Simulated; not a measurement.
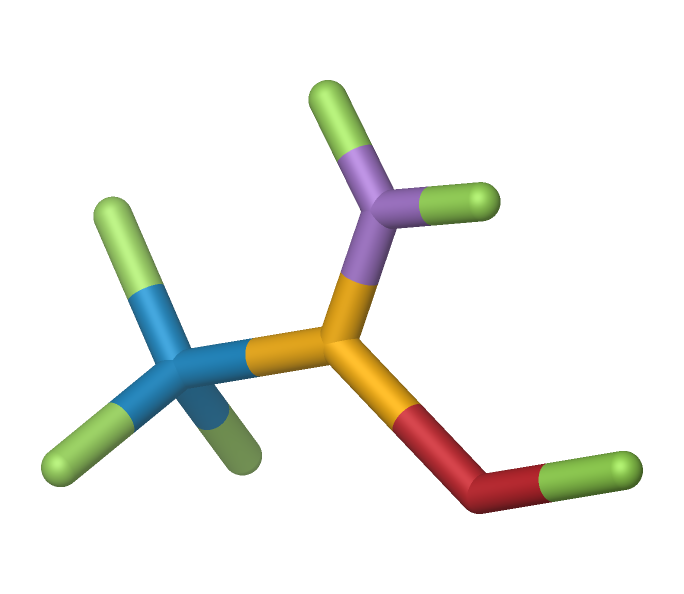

Rendered structure (stick style). Every bond is drawn as one stick, whatever its order. Colours: lithium red, nitrogen orange, carbon purple, silicon blue, hydrogen green.

The computed structure is the end point of a PBE-D4/def2-SVP optimisation. No frequency run is at hand to confirm it as a minimum.

Describe the molecule.

The molecule is CH₆LiNSi. The point group is Cs. Coordination: 1 Li bent; 1 N trigonal planar; 1 C trigonal planar; 1 Si tetrahedral.

Cost: the calculation behind this (10 atoms in its input) needed 68 s of wall time on 2 threads of Arm Neoverse V2. The host was shared, and the program was a development build.
